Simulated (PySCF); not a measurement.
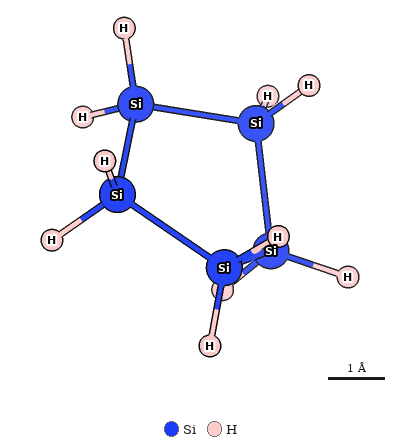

**Figure 1.** The structure (ball-and-stick view, seen at a tilt).

**Single-point calculation, with input and output: Si$_{5}$H$_{10}$ (charge +1)**

- system: Si$_{5}$H$_{10}$, charge +1, multiplicity 2
- method: PBE/6-31G*, UKS (PySCF 2.14.0)

The geometry is that of the parent species in another charge or spin state. The geometry comes from this level: PBE0-D4/def2-TZVP.

Input (input.py):
```python
from pyscf import gto, dft

mol = gto.M(
    atom='''
Si    -2.048577     2.757205     1.337284
Si    -0.111664    -0.473641     3.656998
Si     3.184774    -1.601297     0.932107
Si     1.146421    -1.847642    -2.996936
Si    -2.139567     1.154679    -2.802861
H     -0.366947     5.016580     1.399569
H     -4.589313     3.501625     2.287627
H      0.728017     0.306022     6.225665
H     -1.891446    -2.643954     3.899582
H      4.526064    -3.969389     1.642928
H      5.048290     0.510774     0.872449
H      0.027307    -4.413644    -3.299613
H      2.891319    -1.379009    -5.153529
H     -1.799718     3.194941    -4.710426
H     -4.604960    -0.113270    -3.290826
''',
    charge=1,
    spin=1,
    unit='bohr',
    basis='6-31g*',
    max_memory=1860,
    verbose=3,
)

myscf = dft.UKS(mol, xc='pbe')
myscf.grids.level = 5
myscf.conv_tol = 1e-10
myscf.kernel()
if not myscf.converged:
    myscf = myscf.newton().run(myscf.mo_coeff, myscf.mo_occ)

e_tot = myscf.e_tot
print('E(%s) = %.9f' % ('PBE', e_tot))
```

Run on 1 thread of Arm Neoverse V2, 112 GiB of memory available, shared host.

Run as:
```bash
OMP_NUM_THREADS=1 python input.py
```

Output:
```
WARN: HOMO -0.27762013221981 >= LUMO -0.27762013221981

WARN: HOMO -0.416915278879723 >= LUMO -0.416390383205017

WARN: HOMO -0.416419361083708 >= LUMO -0.416043829598659

WARN: HOMO -0.416634525833778 >= LUMO -0.415921941146883

WARN: HOMO -0.416438713023665 >= LUMO -0.416153684362494

WARN: HOMO -0.416434330099926 >= LUMO -0.416070461160933

WARN: HOMO -0.416569719201598 >= LUMO -0.416200356420496

WARN: HOMO -0.416652282450607 >= LUMO -0.416396004031376

WARN: HOMO -0.416368335776758 >= LUMO -0.416159397576736

WARN: HOMO -0.416344942797645 >= LUMO -0.416029131477358

WARN: HOMO -0.416346114024752 >= LUMO -0.416129798287018

WARN: HOMO -0.41634815646387 >= LUMO -0.416128171374918

WARN: HOMO -0.416332016504546 >= LUMO -0.416194934122922

WARN: HOMO -0.416399252803997 >= LUMO -0.416130192929262

WARN: HOMO -0.416367595246922 >= LUMO -0.416120470138752

WARN: HOMO -0.416351524823099 >= LUMO -0.416158180220585

WARN: HOMO -0.416341795635788 >= LUMO -0.416154917235607

WARN: HOMO -0.41631265061117 >= LUMO -0.41615566547707

WARN: HOMO -0.416294664575506 >= LUMO -0.416173352380721

WARN: HOMO -0.41628691660219 >= LUMO -0.416169473786645

WARN: HOMO -0.416296222303986 >= LUMO -0.416174035769955

WARN: HOMO -0.416296112497195 >= LUMO -0.41617149345882

WARN: HOMO -0.416295982668612 >= LUMO -0.416171479239515

WARN: HOMO -0.416295784350542 >= LUMO -0.416171223232831

WARN: HOMO -0.416295862300219 >= LUMO -0.416171293339189

WARN: HOMO -0.416295872175534 >= LUMO -0.416171289691337

WARN: HOMO -0.41629588043622 >= LUMO -0.416171307010978

WARN: HOMO -0.416295824053671 >= LUMO -0.416171306896932

SCF not converged.
SCF energy = -1452.28607871079 after 50 cycles  <S^2> = 0.75246393  2S+1 = 2.0024624

WARN: HOMO -0.416313328448524 >= LUMO -0.416155088981792

converged SCF energy = -1452.28607878415  <S^2> = 0.75246405  2S+1 = 2.0024625
E(PBE) = -1452.286078784
```

Summary:

- outcome: converged
- total energy: −1452.286079 hartree
- basis functions: 110
- ⟨S²⟩: 0.752
- wall time: 5 min
- peak memory: 1 GiB

Further notes kept with the run: dipole of an ion depends on the origin.
